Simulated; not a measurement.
**Run report: HF (charge +1), geometry relaxation**

HF, charge +1, multiplicity 2, computed with PBE/def2-TZVP, UKS, dispersion D3(BJ).

The geometry was optimised with PBE-D3(BJ)/def2-TZVP. Figures and captions count atoms from 1; the log counts them from 0 in places.

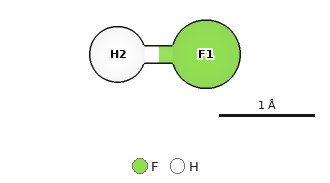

Fig. 1: The input geometry (ball-and-stick view, seen on its broad side; atoms are numbered from 1 in the order of the input).

Summary:

- outcome: converged
- total energy: −99.803199 hartree
- SCF energy: −99.803086 hartree
- dispersion energy: −0.000113 hartree
- basis functions: 37
- largest force: 0.001 eV/Å
- ⟨S²⟩: 0.752
- SCF solution under orbital rotations: stable
- hardware: 1 thread of Arm Neoverse V2, 240 GiB of memory available, shared host
- wall time: 2.1 s
- peak memory: 0.097 GiB

Input file:
```yaml
basis:
  gaussian: {orbitals: def2-TZVP}
crystal:
  periodic: [false, false, false]
  atoms:
    - symbol: F
      position_ang: [-0.395225, 0.146537, -0.199031]
    - symbol: H
      position_ang: [0.395225, -0.146537, 0.199031]
total_charge: 1
magnetization: {spin_polarized: true, initial_magnetization: 1}
hamiltonian: {xc: pbe, dispersion: d3bj}
relax: {}
```

Launched with:
```bash
dft run job.yaml --threads 1 --pin off --max-ram 3480MiB --events-out events.jsonl --progress --plain --runs-dir runs
```

Log:
```
The last accepted step is kept in runs//last_step.txt (removed where the run ends without a failure and the disk answers)
Functional definition: PBE
  name "PBE"
  parameter kappa = 0.804
  parameter beta = 0.06672455060314922
  exchange = pbe_x(kappa = kappa, mu = beta*pi^2/3)
  correlation = pbe_c(beta = beta)
200 factors; their error is unknown
mean field evaluation 1: about -2709.6463 eV, gradient 4.9e1 eV
mean field evaluation 2: about -2705.3489 eV, gradient 6.2e1 eV
mean field evaluation 4: about -2715.6201 eV, gradient 4.4e-1 eV
mean field evaluation 8: about -2715.6164 eV, gradient 1.2e-3 eV
mean field evaluation 16: about -2715.6166 eV, gradient 3.1e-4 eV
mean field -2715.61642550 eV, -99.7970629263 hartree, gradient 2.4e-5 eV, S^2 0.751504; 2 other end points of the search recorded, 0 dependent functions left out
the calculation of the forces begins
reference -2715.61643479 eV, -99.7970632675 hartree; 5, 4 occupied and 32, 33 virtual orbitals, 200 factors
relax step   1: F+E_penalty+E_count = -2715.61950726 eV  Δ(F+E_penalty+E_count) = +0.000e0 eV  max|allowed force component| = 3.349e0 eV/Å  Δτ_max = 0.0000 Å  (45 SCF iters, accepted)
these checks for a lower state are left out or cut short: starts, cluster_reference, orbital_swaps, neighbouring_geometries, increment
200 factors; their error is unknown
mean field evaluation 32: about -2715.7549 eV, gradient 1.4e-5 eV
mean field -2715.75493435 eV, -99.8021530327 hartree, gradient 1.4e-5 eV, S^2 0.751619; 0 other end points of the search recorded, 0 dependent functions left out
the calculation of the forces begins
reference -2715.75494389 eV, -99.8021533830 hartree; 5, 4 occupied and 32, 33 virtual orbitals, 200 factors
relax step   2: F+E_penalty+E_count = -2715.75801726 eV  Δ(F+E_penalty+E_count) = -1.385e-1 eV  max|allowed force component| = 1.148e0 eV/Å  Δτ_max = 0.0269 Å  (26 SCF iters, accepted)
these checks for a lower state are left out or cut short: starts, cluster_reference, orbital_swaps, neighbouring_geometries, increment
200 factors; their error is unknown
mean field -2715.78021083 eV, -99.8030819262 hartree, gradient 1.5e-5 eV, S^2 0.751715; 0 other end points of the search recorded, 0 dependent functions left out
the calculation of the forces begins
reference -2715.78022056 eV, -99.8030822837 hartree; 5, 4 occupied and 32, 33 virtual orbitals, 200 factors
relax step   3: F+E_penalty+E_count = -2715.78329611 eV  Δ(F+E_penalty+E_count) = -2.528e-2 eV  max|allowed force component| = 6.555e-2 eV/Å  Δτ_max = 0.0184 Å  (26 SCF iters, accepted)
these checks for a lower state are left out or cut short: starts, cluster_reference, orbital_swaps, neighbouring_geometries, increment
200 factors; their error is unknown
mean field -2715.78029203 eV, -99.8030849102 hartree, gradient 1.5e-5 eV, S^2 0.751726; 0 other end points of the search recorded, 0 dependent functions left out
the calculation of the forces begins
reference -2715.78030178 eV, -99.8030852684 hartree; 5, 4 occupied and 32, 33 virtual orbitals, 200 factors
relax step   4: F+E_penalty+E_count = -2715.78337767 eV  Δ(F+E_penalty+E_count) = -8.156e-5 eV  max|allowed force component| = 2.746e-2 eV/Å  Δτ_max = 0.0018 Å  (27 SCF iters, accepted)
these checks for a lower state are left out or cut short: starts, cluster_reference, orbital_swaps, neighbouring_geometries, increment
200 factors; their error is unknown
mean field -2715.78030987 eV, -99.8030855655 hartree, gradient 1.1e-5 eV, S^2 0.751723; 0 other end points of the search recorded, 0 dependent functions left out
the calculation of the forces begins
reference -2715.78031961 eV, -99.8030859236 hartree; 5, 4 occupied and 32, 33 virtual orbitals, 200 factors
relax step   5: F+E_penalty+E_count = -2715.78339539 eV  Δ(F+E_penalty+E_count) = -1.773e-5 eV  max|allowed force component| = 7.506e-4 eV/Å  Δτ_max = 0.0005 Å  (20 SCF iters, accepted)
200 factors; their error is unknown
mean field evaluation 64: about -2715.7803 eV, gradient 1.1e-2 eV
```

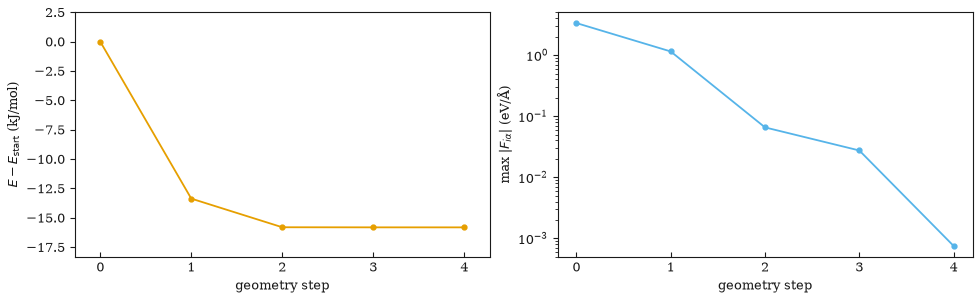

Fig. 2: Progress of the relaxation, step by step (the first geometry is step 0 here and step 1 in the log).

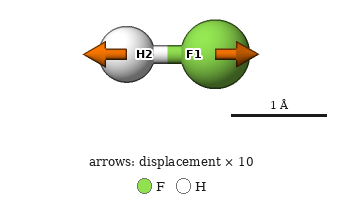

Fig. 3: The starting structure with the displacements as orange arrows, magnified 10 times (ball-and-stick view, seen at a tilt). The two geometries are laid on each other by the best rigid fit. The largest moves after the best rigid fit, 0.047 Å, are those of F1 and H2. Largest moves by element: F 0.047 Å, H 0.047 Å. Distances before and after: F1–H2 0.932 → 1.026 Å. The energy falls by 15.8 kJ/mol in 4 geometry steps. Largest force component: 3.3 eV/Å at the start, 0.00075 eV/Å at the end. (Atoms are counted from 1 in the order of the input.)

```
mean field -2715.78030987 eV, -99.8030855655 hartree, gradient 1.1e-5 eV, S^2 0.751723; 3 other end points of the search recorded, 0 dependent functions left out
the calculation of the forces begins
reference -2715.78031961 eV, -99.8030859236 hartree; 5, 4 occupied and 32, 33 virtual orbitals, 200 factors
Total energy: -2715.78340513 eV, -99.8031993146 hartree
Atom 0 at    -0.434765     0.161197    -0.218943 Å, force     0.000751    -0.000278     0.000378 eV/Å
Atom 1 at     0.434765    -0.161197     0.218943 Å, force    -0.000751     0.000278    -0.000378 eV/Å
Dipole moment:     0.420115    -0.155765     0.211565 e Å
```

Trajectory as extended XYZ (Å, eV, eV/Å), 5 frames, from step=1 to step=5:
```
2
Properties=species:S:1:pos:R:3:forces:R:3 step=1 energy=-2715.61951
F    -0.3952    0.1465   -0.1990   -3.3489   1.2417  -1.6865
H     0.3952   -0.1465    0.1990    3.3489  -1.2417   1.6865
2
Properties=species:S:1:pos:R:3:forces:R:3 step=2 energy=-2715.75802
F    -0.4181    0.1550   -0.2105   -1.1483   0.4257  -0.5783
H     0.4181   -0.1550    0.2105    1.1483  -0.4257   0.5783
2
Properties=species:S:1:pos:R:3:forces:R:3 step=3 energy=-2715.78330
F    -0.4337    0.1608   -0.2184   -0.0656   0.0243  -0.0330
H     0.4337   -0.1608    0.2184    0.0656  -0.0243   0.0330
2
Properties=species:S:1:pos:R:3:forces:R:3 step=4 energy=-2715.78338
F    -0.4352    0.1614   -0.2192    0.0275  -0.0102   0.0138
H     0.4352   -0.1614    0.2192   -0.0275   0.0102  -0.0138
2
Properties=species:S:1:pos:R:3:forces:R:3 step=5 energy=-2715.78339
F    -0.4348    0.1612   -0.2189    0.0008  -0.0003   0.0004
H     0.4348   -0.1612    0.2189   -0.0008   0.0003  -0.0004
```

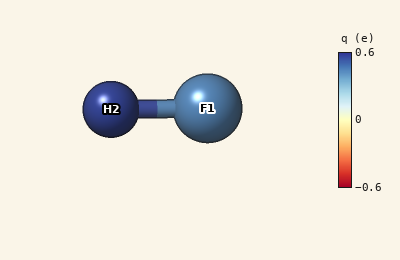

Fig. 4: Mulliken charges, as the colour of each atom (ball-and-stick view, seen on its broad side; atoms are numbered from 1 in the order of the input). By element: F +0.43 and H +0.57 e.
